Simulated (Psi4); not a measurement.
Run report: C₆H₈, energy and gradient calculation (part 1 of 2)

The run: energy and gradient calculation of C₆H₈, SMILES CC=C=C=CC. Method and program: revPBE/6-31G*, RKS (Psi4 1.11).

The geometry comes from this level: PBE0-D4/def2-TZVP.

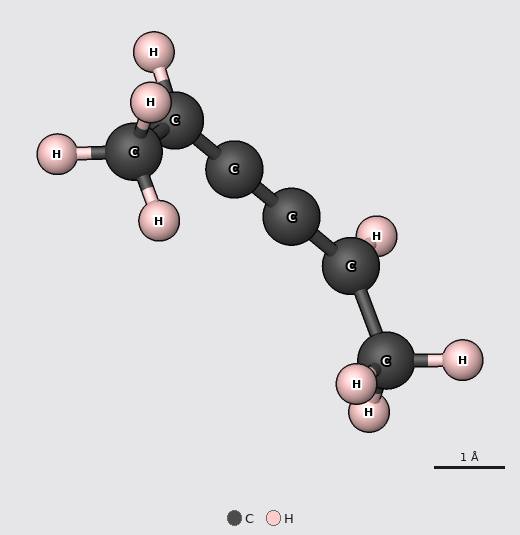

Figure 1. The input geometry (ball-and-stick view, seen at a tilt). Bond lengths as drawn: C–C 1.26 to 1.49 Å and C–H 1.09 Å.

**Summary**

```tsv
quantity	value
outcome	converged
total energy	−233.296122 hartree
basis functions	100
largest force	0.683 eV/Å
HOMO	−5.03 eV
LUMO	−1.47 eV
dipole moment	0.40 D
hardware	1 thread of Intel Xeon @ 2.50GHz (Skylake/Cascade Lake), 12 GiB of memory available, shared host
wall time	1.7 min
peak memory	1.3 GiB
```

**Input file (input.dat)**
```
memory 2200 mb

molecule molecule1 {
  0 1
  C      2.751990     0.646710     0.298930
  C      1.919740    -0.574760     0.509220
  C      0.624820    -0.643510     0.299360
  C     -0.621200    -0.706280     0.096480
  C     -1.916160    -0.768100    -0.115310
  C     -2.754700     0.369300    -0.597000
  H      3.542990     0.454950    -0.433430
  H      2.147980     1.482550    -0.053250
  H      3.247990     0.942290     1.229210
  H      2.432070    -1.468470     0.862190
  H     -2.423610    -1.713320     0.071340
  H     -3.545420     0.600070     0.124330
  H     -3.251290     0.112860    -1.538510
  H     -2.155190     1.265720    -0.753570
  symmetry c1
}

set basis 6-31G*
set puream true
set e_convergence 1e-09
set d_convergence 1e-08
set scf_type pk
set dft_radial_points 99
set dft_spherical_points 590

result, w = gradient('revpbe', return_wfn=True)
oeprop(w, 'LOWDIN_CHARGES', 'QUADRUPOLE', 'MAYER_INDICES')
print_variables()
```

Launch command:
```bash
psi4 -n 1 input.dat output.dat
```

**The program's output**
```
Psi4 1.11 release

gradient() will perform analytic gradient computation.

   => Loading Basis Set <=

    Name: 6-31G*
    Role: ORBITAL
    Keyword: BASIS

         ---------------------------------------------------------
                                   SCF
                              RKS Reference
                        1 Threads,   2098 MiB Core
         ---------------------------------------------------------

  ==> Geometry <==

    Molecular point group: c1
    Full point group: C1

    Geometry (in Angstrom), charge = 0, multiplicity = 1:

       Center              X                  Y                   Z               Mass
    ------------   -----------------  -----------------  -----------------  -----------------
         C            2.751373420677     0.876903749645     0.231425041474    12.000000000000
         C            1.919123420677    -0.344566250355     0.441715041474    12.000000000000
         C            0.624203420677    -0.413316250355     0.231855041474    12.000000000000
         C           -0.621816579323    -0.476086250355     0.028975041474    12.000000000000
         C           -1.916776579323    -0.537906250355    -0.182814958526    12.000000000000
         C           -2.755316579323     0.599493749645    -0.664504958526    12.000000000000
         H            3.542373420677     0.685143749645    -0.500934958526     1.007825032230
         H            2.147363420677     1.712743749645    -0.120754958526     1.007825032230
         H            3.247373420677     1.172483749645     1.161705041474     1.007825032230
         H            2.431453420677    -1.238276250355     0.794685041474     1.007825032230
         H           -2.424226579323    -1.483126250355     0.003835041474     1.007825032230
         H           -3.546036579323     0.830263749645     0.056825041474     1.007825032230
         H           -3.251906579323     0.343053749645    -1.606014958526     1.007825032230
         H           -2.155806579323     1.495913749645    -0.821074958526     1.007825032230

  Running in c1 symmetry.

  Rotational constants: A =      0.42411  B =      0.04677  C =      0.04279 [cm^-1]
  Rotational constants: A =  12714.53911  B =   1402.02961  C =   1282.73866 [MHz]
  Nuclear repulsion =  191.198299632381037

  Charge       = 0
  Multiplicity = 1
  Electrons    = 44
  Nalpha       = 22
  Nbeta        = 22

  ==> Algorithm <==

  SCF Algorithm Type is PK.
  DIIS enabled.
  MOM disabled.
  Fractional occupation disabled.
  Guess Type is SAD.
  Energy threshold   = 1.00e-09
  Density threshold  = 1.00e-08
  Integral threshold = 1.00e-12

  ==> Primary Basis <==

  Basis Set: 6-31G*
    Blend: 6-31G*
    Number of shells: 52
    Number of basis functions: 100
    Number of Cartesian functions: 106
    Spherical Harmonics?: true
    Max angular momentum: 2

  ==> DFT Potential <==

   => LibXC <=

    Version 7.1.2

   => Composite Functional: REVPBE <=

    revPBE GGA Exchange-Correlation Functional

    Deriv               =              1
    GGA                 =           TRUE
    Meta                =          FALSE

    Exchange Hybrid     =          FALSE
    MP2 Hybrid          =          FALSE

   => Exchange Functionals <=

    1.0000   XC_GGA_X_PBE_R

   => Correlation Functionals <=

    1.0000     XC_GGA_C_PBE

   => LibXC Density Thresholds  <==

    XC_GGA_C_PBE:  1.00E-12
    XC_GGA_X_PBE_R:  1.00E-15

   => Molecular Quadrature <=

    Radial Scheme          =       TREUTLER
    Pruning Scheme         =           NONE
    Nuclear Scheme         =       TREUTLER

    Blocking Scheme        =         OCTREE
    BS radius alpha        =              1
    Pruning alpha          =              1
    Radial Points          =             99
    Spherical Points       =            590
    Total Points           =         764214
    Total Blocks           =           5387
    Max Points             =            256
    Max Functions          =             96
    Weights Tolerance      =       1.00E-15

  ==> Integral Setup <==

  Using in-core PK algorithm.
   Calculation information:
      Number of atoms:                  14
      Number of AO shells:              52
      Number of primitives:            122
      Number of atomic orbitals:       106
      Number of basis functions:       100

      Integral cutoff                 1.00e-12
      Number of threads:                 1

  Performing in-core PK
  Using 25507550 doubles for integral storage.
  We computed 734398 shell quartets total.
  Whereas there are 950131 unique shell quartets.

  ==> DiskJK: Disk-Based J/K Matrices <==

    J tasked:                  Yes
    K tasked:                   No
    wK tasked:                  No
    Memory [MiB]:              762
    Schwarz Cutoff:          1E-12

  Cached 50.0% of DFT collocation blocks in 0.775 [GiB].

  Minimum eigenvalue in the overlap matrix is 1.8395089425E-04.
  Reciprocal condition number of the overlap matrix is 3.7281427391E-05.
    Using symmetric orthogonalization.

  ==> Pre-Iterations <==

  SCF Guess: Superposition of Atomic Densities via on-the-fly atomic UHF (no occupation information).

   -------------------------
    Irrep   Nso     Nmo
   -------------------------
     A        100     100
   -------------------------
    Total     100     100
   -------------------------

  ==> Iterations <==

                        Total Energy        Delta E     RMS |[F,P]|

   @RKS iter SAD:  -232.60720998272794   -2.32607e+02   0.00000e+00
   @RKS iter   1:  -232.78336076889190   -1.76151e-01   9.33434e-03 ADIIS/DIIS
   @RKS iter   2:  -232.53938268682154    2.43978e-01   1.11470e-02 ADIIS/DIIS
   @RKS iter   3:  -233.29308145484043   -7.53699e-01   7.40591e-04 ADIIS/DIIS
   @RKS iter   4:  -233.29524451449836   -2.16306e-03   4.12624e-04 ADIIS/DIIS
   @RKS iter   5:  -233.29585050007992   -6.05986e-04   2.27827e-04 ADIIS/DIIS
   @RKS iter   6:  -233.29609884118645   -2.48341e-04   5.97332e-05 DIIS
   @RKS iter   7:  -233.29612145578989   -2.26146e-05   8.27963e-06 DIIS
   @RKS iter   8:  -233.29612179902566   -3.43236e-07   1.47824e-06 DIIS
   @RKS iter   9:  -233.29612177435158    2.46741e-08   2.39498e-06 DIIS
   @RKS iter  10:  -233.29612181237945   -3.80279e-08   2.22882e-07 DIIS
   @RKS iter  11:  -233.29612181270119   -3.21734e-10   1.36363e-08 DIIS
   @RKS iter  12:  -233.29612181270249   -1.30740e-12   3.48567e-09 DIIS
  Energy and wave function converged.

  ==> Post-Iterations <==

   Electrons on quadrature grid:
      Ntotal   =   44.0000015873 ; deviation = 1.587e-06

    Orbital Energies [Eh]
    ---------------------

    Doubly Occupied:

       1A     -9.911233     2A     -9.911225     3A     -9.898856
       4A     -9.897819     5A     -9.896246     6A     -9.896243
       7A     -0.728994     8A     -0.705405     9A     -0.645585
      10A     -0.592130    11A     -0.540930    12A     -0.437686
      13A     -0.421799    14A     -0.368114    15A     -0.367896
      16A     -0.365138    17A     -0.364785    18A     -0.326261
      19A     -0.324974    20A     -0.279295    21A     -0.208029
      22A     -0.184983

    Virtual:

      23A     -0.054048    24A      0.010385    25A      0.103555
      26A      0.115977    27A      0.123389    28A      0.128660
      29A      0.132826    30A      0.144970    31A      0.148629
      32A      0.149440    33A      0.160945    34A      0.234723
      35A      0.262375    36A      0.295833    37A      0.381714
      38A      0.389374    39A      0.420210    40A      0.488376
      41A      0.507495    42A      0.530277    43A      0.539063
      44A      0.551636    45A      0.589221    46A      0.599872
      47A      0.608798    48A      0.635932    49A      0.652687
      50A      0.705014    51A      0.722088    52A      0.732084
      53A      0.757865    54A      0.787883    55A      0.830537
      56A      0.845396    57A      0.853303    58A      0.863248
      59A      0.871184    60A      0.874776    61A      0.903951
      62A      0.904695    63A      0.958776    64A      1.041537
      65A      1.100463    66A      1.172448    67A      1.173406
      68A      1.238901    69A      1.280527    70A      1.298761
      71A      1.392013    72A      1.405435    73A      1.507005
      74A      1.552159    75A      1.566968    76A      1.570990
      77A      1.652428    78A      1.747643    79A      1.775609
      80A      1.836654    81A      1.840790    82A      1.882368
      83A      1.917638    84A      1.959979    85A      2.022877
      86A      2.057354    87A      2.134542    88A      2.137608
      89A      2.202861    90A      2.242223    91A      2.253462
      92A      2.275620    93A      2.370213    94A      2.410810
      95A      2.483277    96A      2.634659    97A      2.897899
      98A      2.921369    99A      3.104200   100A      3.568346

    Final Occupation by Irrep:
              A
    DOCC [    22 ]
    NA   [    22 ]
    NB   [    22 ]

  @RKS Final Energy:  -233.29612181270249

   => Energetics <=

    Nuclear Repulsion Energy =            191.1982996323810369
    One-Electron Energy =                -690.8195798632261813
    Two-Electron Energy =                 301.7861769758126229
    DFT Exchange-Correlation Energy =     -35.4610185576699450
    Empirical Dispersion Energy =           0.0000000000000000
    VV10 Nonlocal Energy =                  0.0000000000000000
    Total Energy =                       -233.2961218127024949

Computation Completed

Properties will be evaluated at   0.000000,   0.000000,   0.000000 [a0]

Properties computed using the SCF density matrix

 Multipole Moments:

 ------------------------------------------------------------------------------------
     Multipole            Electronic (a.u.)      Nuclear  (a.u.)        Total (a.u.)
 ------------------------------------------------------------------------------------

 L = 1.  Multiply by 2.5417464519 to convert [e a0] to [Debye]
 Dipole X            :          0.0084182           -0.0088241           -0.0004058
 Dipole Y            :         -3.1479750            3.2982051            0.1502302
 Dipole Z            :          0.9232181           -0.9672151           -0.0439969
 Magnitude           :                                                    0.1565407

 ------------------------------------------------------------------------------------

	total time  =         73 seconds =       1.22 minutes

         ------------------------------------------------------------
                                   SCF GRAD
         ------------------------------------------------------------

  ==> Geometry <==

    Molecular point group: c1
    Full point group: C1

    Geometry (in Angstrom), charge = 0, multiplicity = 1:
```
